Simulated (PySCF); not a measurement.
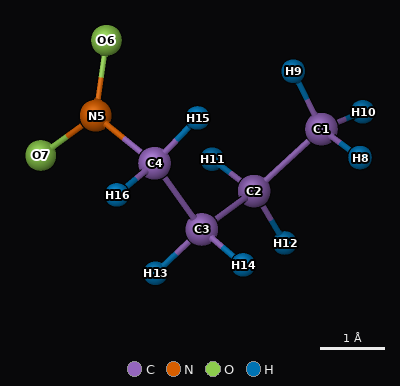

This is the input geometry for a relaxation of C4H9NO2. A ball-and-stick model, seen at a tilt.

The start comes from GFN2-xTB.

These are results of PBE0-D3(BJ)/def2-SVP geometry optimisation, gas phase (PySCF), not measurements.

```xyz
16

C    -1.6794    0.5255    0.5851
C    -0.8388   -0.7377    0.4345
C     0.0653   -0.7210   -0.7998
C     1.0607    0.4401   -0.8055
N     1.9374    0.3525    0.3765
O     1.9125    1.2739    1.1560
O     2.6200   -0.6365    0.4847
H    -2.2149    0.7424   -0.3369
H    -1.0639    1.3828    0.8453
H    -2.4085    0.3917    1.3798
H    -0.2329   -0.8788    1.3320
H    -1.5016   -1.6014    0.3515
H     0.6272   -1.6560   -0.8444
H    -0.5458   -0.6472   -1.7009
H     0.5585    1.4072   -0.7778
H     1.6966    0.3717   -1.6914
```

**Predict the outcome.**

O7 moves most after the best rigid fit: 0.10 Å. Largest moves by element: O 0.10 Å, H 0.09 Å, N 0.05 Å, C 0.04 Å. Among the contacts that change: C4–N5 1.474 → 1.496 Å, C1–H10 1.087 → 1.100 Å, C3–C4 1.529 → 1.519 Å. The energy falls by 0.99 kcal/mol in 6 geometry steps. The run took roughly 100 core-seconds on a shared host.

Step by step:

```json
{"step": "0", "E − E(0), kcal/mol": "0.00"}
{"step": "1", "E − E(0), kcal/mol": "-0.97"}
{"step": "2", "E − E(0), kcal/mol": "-0.99"}
{"step": "3", "E − E(0), kcal/mol": "-0.98"}
{"step": "4", "E − E(0), kcal/mol": "-0.99"}
{"step": "5", "E − E(0), kcal/mol": "-0.99"}
{"step": "6", "E − E(0), kcal/mol": "-0.99"}
```

The structure at the end:

```xyz
16

C    -1.6596    0.5216    0.6196
C    -0.8497   -0.7488    0.4088
C     0.0637   -0.7273   -0.8136
C     1.0602    0.4184   -0.8356
N     1.9089    0.3917    0.3957
O     1.8564    1.3474    1.1347
O     2.5780   -0.5998    0.5719
H    -2.2450    0.7811   -0.2778
H    -1.0141    1.3791    0.8652
H    -2.3669    0.4031    1.4537
H    -0.2420   -0.9544    1.3075
H    -1.5263   -1.6134    0.3096
H     0.6227   -1.6734   -0.8792
H    -0.5362   -0.6459   -1.7361
H     0.5860    1.4060   -0.8551
H     1.7562    0.3235   -1.6807
```

After the run, drawn alike:

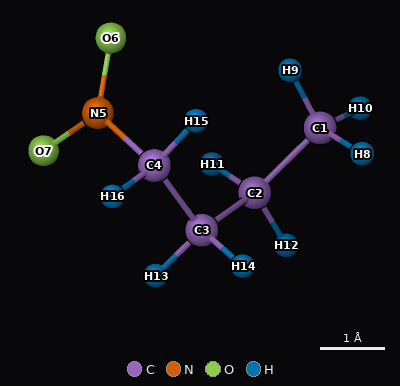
